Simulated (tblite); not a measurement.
## BSi$_{2}$H$_{6}$O (charge −1): geometry relaxation

BSi$_{2}$H$_{6}$O, charge −1, SMILES [O-]B([SiH3])[SiH3], computed with GFN2-xTB geometry optimisation, gas phase (tblite 0.8.0).

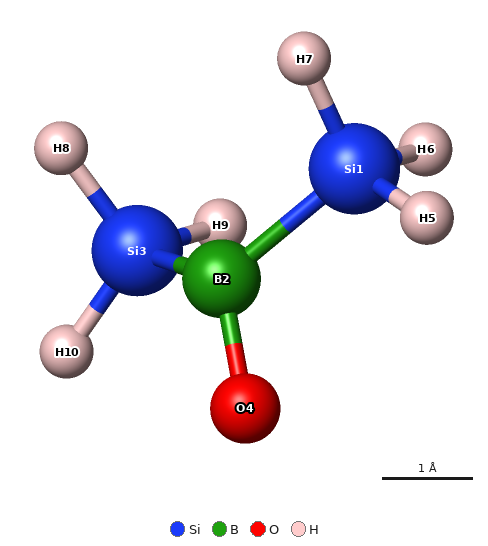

**Figure 1.** The input geometry (ball-and-stick view, seen at a tilt; atoms are numbered from 1 in the order of the input). Bond lengths as drawn: B–O 1.52 Å, B–Si 1.92 to 1.97 Å and H–Si 1.41 to 1.43 Å.

Input file
```
{"job": {"kind": "relax", "xc": "GFN2-xTB", "basis": "xTB"}, "charge": -1, "multiplicity": 1}
Si     1.455247     0.219296    -1.079741
B     -0.278194     1.010088    -0.590240
Si    -1.110308     2.141263    -1.892766
O     -1.188033     0.081066     0.187232
H      1.775109    -0.843946    -0.195686
H      1.397784    -0.271005    -2.416153
H      2.436127     1.234233    -0.994067
H     -0.426594     3.396999    -1.927553
H     -1.017141     1.553756    -3.191969
H     -2.475721     2.359569    -1.575135
```

The first line tells a small driver script what to run in tblite; the rest is the geometry in Å.

Run as:
```bash
OMP_NUM_THREADS=1 python <driver script> task.json out
```

Log
```
step      E/eV     max force
  0    -325.66813    6.337
  1    -326.66064    3.448
  2    -326.56536    8.616
  3    -326.90665    1.384
  4    -326.96235    0.946
  5    -327.11959    1.039
  6    -327.16302    0.530
  7    -327.19955    0.463
  8    -327.22968    0.484
  9    -327.25422    0.462
 10    -327.27908    0.496
 11    -327.30262    0.287
 12    -327.30915    0.168
 13    -327.31166    0.130
 14    -327.31414    0.177
 15    -327.31806    0.199
 16    -327.32242    0.213
 17    -327.32552    0.169
 18    -327.32707    0.099
 19    -327.32798    0.081
 20    -327.32919    0.100
 21    -327.33059    0.103
 22    -327.33180    0.113
 23    -327.33294    0.151
 24    -327.33449    0.187
 25    -327.33643    0.199
 26    -327.33834    0.160
 27    -327.33967    0.099
 28    -327.34037    0.077
 29    -327.34086    0.075
 30    -327.34125    0.066
 31    -327.34148    0.047
 32    -327.34159    0.029
 33    -327.34165    0.026
 34    -327.34170    0.029
 35    -327.34174    0.021
 36    -327.34176    0.011
 37    -327.34176    0.005
```

Trajectory as extended XYZ (Å, eV, eV/Å), 10 of the 38 frames kept, from step=0 to step=37
```
10
Properties=species:S:1:pos:R:3:forces:R:3 step=0 energy=-325.66813
Si    1.4552    0.2193   -1.0797   -1.7940   0.6280   1.0940
B    -0.2782    1.0101   -0.5902   -3.3160  -4.7300   2.6060
Si   -1.1103    2.1413   -1.8928    0.3360  -0.3640   1.2730
O    -1.1880    0.0811    0.1872    3.3270   3.6100  -2.5580
H     1.7751   -0.8439   -0.1957    0.7190  -0.9250   0.4360
H     1.3978   -0.2710   -2.4162    0.2880  -0.4490  -1.0140
H     2.4361    1.2342   -0.9941    1.4770   0.7110  -0.1360
H    -0.4266    3.3970   -1.9276    0.2430   1.1980  -0.4550
H    -1.0171    1.5538   -3.1920   -0.0770  -0.1720  -1.0620
H    -2.4757    2.3596   -1.5751   -1.2030   0.4920  -0.1830
10
Properties=species:S:1:pos:R:3:forces:R:3 step=4 energy=-326.96235
Si    1.4155    0.2410   -1.0426    0.2230  -0.0480   0.1830
B    -0.3610    0.8797   -0.5572   -0.5580  -0.7570  -0.1000
Si   -1.1013    2.1389   -1.8511   -0.1470   0.1930   0.0890
O    -1.1322    0.1540    0.1651   -0.1230   0.0770   0.4790
H     1.8118   -0.8798   -0.1856    0.4770  -0.2250  -0.0860
H     1.4128   -0.2838   -2.4395    0.2220  -0.0110   0.1320
H     2.4905    1.2492   -1.0026    0.4050  -0.0990  -0.1150
H    -0.4231    3.4422   -1.9502   -0.1080   0.3190  -0.2690
H    -1.0231    1.5556   -3.2213   -0.1140   0.2200   0.0070
H    -2.5217    2.3845   -1.5911   -0.2760   0.3300  -0.3210
10
Properties=species:S:1:pos:R:3:forces:R:3 step=8 energy=-327.22968
Si    1.4527    0.2188   -1.0026   -0.2450  -0.0340   0.0500
B    -0.4630    0.7304   -0.5883    0.0270   0.2260   0.4270
Si   -1.1430    2.1726   -1.8361   -0.0140  -0.1740   0.0840
O    -1.1811    0.1563    0.2999    0.2020   0.1230  -0.3220
H     1.9465   -0.9309   -0.2120    0.3030   0.0180  -0.0860
H     1.4790   -0.2873   -2.4015    0.1870  -0.0680  -0.0180
H     2.5825    1.2121   -1.0258   -0.1590  -0.2430   0.0740
H    -0.4640    3.5068   -2.0122   -0.2260  -0.2300   0.0680
H    -1.0568    1.6223   -3.2176   -0.0960   0.1450  -0.0920
H    -2.5846    2.4802   -1.6799    0.0220   0.2390  -0.1840
10
Properties=species:S:1:pos:R:3:forces:R:3 step=12 energy=-327.30915
Si    1.4351    0.1879   -0.9848   -0.0020  -0.0410   0.0250
B    -0.4667    0.7546   -0.5419    0.1160   0.0030  -0.1220
Si   -1.1739    2.1529   -1.8261   -0.0510  -0.0130   0.0120
O    -1.1880    0.1572    0.3187   -0.0020   0.0480   0.0650
H     2.0585   -0.9373   -0.2457    0.0440  -0.0320   0.0070
H     1.5414   -0.3014   -2.3837   -0.0260  -0.0940  -0.0750
H     2.5737    1.1455   -1.0148   -0.0200   0.0980   0.0980
H    -0.5269    3.4772   -2.0147    0.0720   0.0660   0.1190
H    -1.0907    1.6788   -3.2300   -0.0480  -0.0800  -0.1100
H    -2.5944    2.5659   -1.7530   -0.0830   0.0440  -0.0190
10
Properties=species:S:1:pos:R:3:forces:R:3 step=16 energy=-327.32242
Si    1.4392    0.1731   -0.9859    0.0850  -0.0300  -0.1150
B    -0.4503    0.7532   -0.5554   -0.1900  -0.0650   0.0710
Si   -1.1884    2.1510   -1.8336    0.0110   0.0390  -0.1490
O    -1.1762    0.1792    0.3250    0.1420   0.1110  -0.0690
H     2.0818   -0.9458   -0.2474    0.0060   0.0040  -0.0120
H     1.5413   -0.3266   -2.3948    0.0230   0.0010   0.0960
H     2.5609    1.1616   -0.9859   -0.0770  -0.0070   0.0300
H    -0.5178    3.4830   -1.9802   -0.0280  -0.1020   0.0520
H    -1.1091    1.6673   -3.2523   -0.0470   0.0690   0.1060
H    -2.6132    2.5853   -1.7656    0.0750  -0.0220  -0.0100
10
Properties=species:S:1:pos:R:3:forces:R:3 step=21 energy=-327.33059
Si    1.4433    0.1584   -0.9954   -0.0460  -0.0140   0.0180
B    -0.4616    0.7500   -0.5722    0.0870  -0.0180  -0.0210
Si   -1.1976    2.1473   -1.8495   -0.0150  -0.0680   0.0530
O    -1.1576    0.2058    0.3432   -0.0590   0.0020   0.0840
H     2.1078   -0.9508   -0.2557   -0.0460   0.0330  -0.0060
H     1.5602   -0.3479   -2.3905    0.0580  -0.0040  -0.0370
H     2.5388    1.1684   -0.9627   -0.0190   0.0240  -0.0190
H    -0.5191    3.4665   -1.9497    0.0590   0.0270  -0.0020
H    -1.1351    1.6827   -3.2597    0.0030   0.0260  -0.0940
H    -2.6108    2.6008   -1.7838   -0.0230  -0.0080   0.0220
10
Properties=species:S:1:pos:R:3:forces:R:3 step=25 energy=-327.33643
Si    1.4302    0.1509   -1.0066    0.0700  -0.0180  -0.0770
B    -0.4600    0.7368   -0.5859   -0.0840  -0.0500   0.1730
Si   -1.1975    2.1267   -1.8552   -0.0050   0.0710  -0.1300
O    -1.1436    0.2394    0.3709    0.0380   0.0280  -0.0450
H     2.0971   -0.9432   -0.2585    0.0060  -0.0240   0.0520
H     1.5933   -0.3642   -2.3985    0.0340   0.0390   0.0060
H     2.5044    1.1876   -0.9521   -0.0440  -0.0210  -0.0280
H    -0.4974    3.4466   -1.9221   -0.0070  -0.0730  -0.0070
H    -1.1537    1.7066   -3.2883    0.0260   0.0420   0.0180
H    -2.6045    2.5941   -1.7798   -0.0350   0.0060   0.0390
10
Properties=species:S:1:pos:R:3:forces:R:3 step=29 energy=-327.34086
Si    1.4263    0.1386   -1.0206   -0.0150  -0.0270   0.0340
B    -0.4683    0.7236   -0.5795   -0.0040   0.0430  -0.0620
Si   -1.2026    2.1162   -1.8716   -0.0290  -0.0220   0.0350
O    -1.1371    0.2630    0.4011    0.0020  -0.0100   0.0170
H     2.0974   -0.9415   -0.2547    0.0150  -0.0190   0.0360
H     1.6327   -0.3698   -2.4048    0.0010   0.0160  -0.0380
H     2.4740    1.1956   -0.9517    0.0010   0.0150  -0.0140
H    -0.4840    3.4211   -1.9069    0.0160   0.0000  -0.0080
H    -1.1647    1.7389   -3.3120    0.0280  -0.0050  -0.0220
H    -2.6055    2.5957   -1.7755   -0.0150   0.0090   0.0210
10
Properties=species:S:1:pos:R:3:forces:R:3 step=33 energy=-327.34165
Si    1.4253    0.1344   -1.0204    0.0010   0.0000  -0.0060
B    -0.4707    0.7257   -0.5832    0.0040  -0.0230   0.0000
Si   -1.2059    2.1138   -1.8721    0.0000   0.0040  -0.0060
O    -1.1340    0.2660    0.4031    0.0100   0.0150  -0.0180
H     2.0968   -0.9435   -0.2476    0.0010   0.0080   0.0020
H     1.6363   -0.3667   -2.4100   -0.0020   0.0090   0.0140
H     2.4689    1.1984   -0.9543   -0.0100  -0.0120  -0.0020
H    -0.4796    3.4163   -1.9061   -0.0060  -0.0110  -0.0010
H    -1.1607    1.7414   -3.3161    0.0040   0.0010   0.0150
H    -2.6080    2.5956   -1.7694   -0.0030   0.0080   0.0030
10
Properties=species:S:1:pos:R:3:forces:R:3 step=37 energy=-327.34176
Si    1.4245    0.1324   -1.0212   -0.0020   0.0000   0.0010
B    -0.4702    0.7233   -0.5860   -0.0030  -0.0020   0.0000
Si   -1.2074    2.1125   -1.8730    0.0010   0.0000   0.0010
O    -1.1321    0.2698    0.4038    0.0000  -0.0010  -0.0020
H     2.0981   -0.9426   -0.2465    0.0010   0.0030   0.0020
H     1.6390   -0.3663   -2.4095    0.0010  -0.0030  -0.0040
H     2.4649    1.1980   -0.9540    0.0010   0.0010   0.0000
H    -0.4790    3.4130   -1.9043    0.0000   0.0010   0.0000
H    -1.1610    1.7436   -3.3167   -0.0010  -0.0020  -0.0020
H    -2.6085    2.5975   -1.7687    0.0020   0.0030   0.0020
```

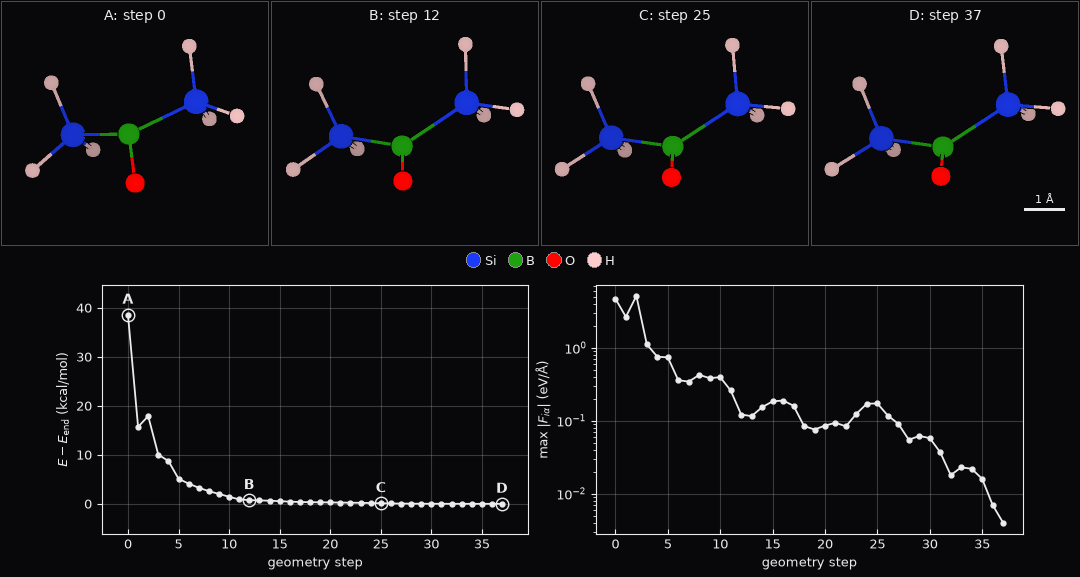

**Figure 2.** Frames of the relaxation (ball-and-stick view, seen at a tilt) above the curves, on which the letters mark them (steps are counted from 0).

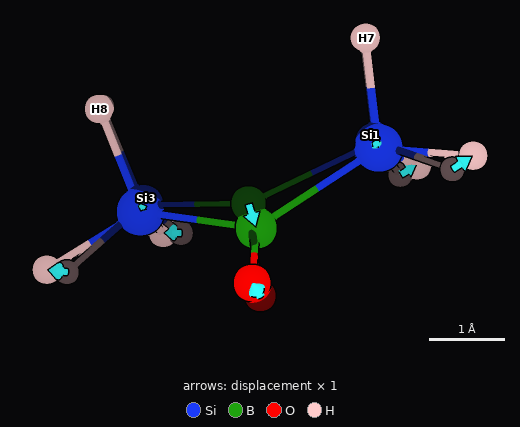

**Figure 3.** Start (faint) and end (solid) with the displacements as teal arrows, at true length (ball-and-stick view, seen at a tilt). The two geometries are laid on each other by the best rigid fit. The atom that moves furthest after the best rigid fit is B2 (0.35 Å). By element the largest moves are B 0.35 Å, H 0.34 Å, O 0.29 Å, Si 0.11 Å. Distances before and after: B2–O4 1.515 → 1.274 Å, B2–Si3 1.915 → 2.032 Å, Si1–H7 1.414 → 1.491 Å, Si1–H5 1.419 → 1.486 Å. Among the angles that change: B2–Si1–H5 110.2° → 121.4°, B2–Si3–H10 110.9° → 121.4°, H5–Si1–H6 109.6° → 100.3°. Over 37 geometry steps the energy falls by 38.6 kcal/mol. The largest force component goes from 4.7 to 0.004 eV/Å. (Atoms are counted from 1 in the order of the input.)

Results in brief

```json
{"quantity": "outcome", "value": "converged"}
{"quantity": "total energy", "value": "−327.3418 eV"}
{"quantity": "hardware", "value": "1 CPU thread, shared host"}
{"quantity": "wall time", "value": "3.3 s"}
{"quantity": "peak memory", "value": "0.18 GiB"}
```

Hardware: one thread of Intel Xeon at 2.5 GHz. The machine was shared with other jobs.
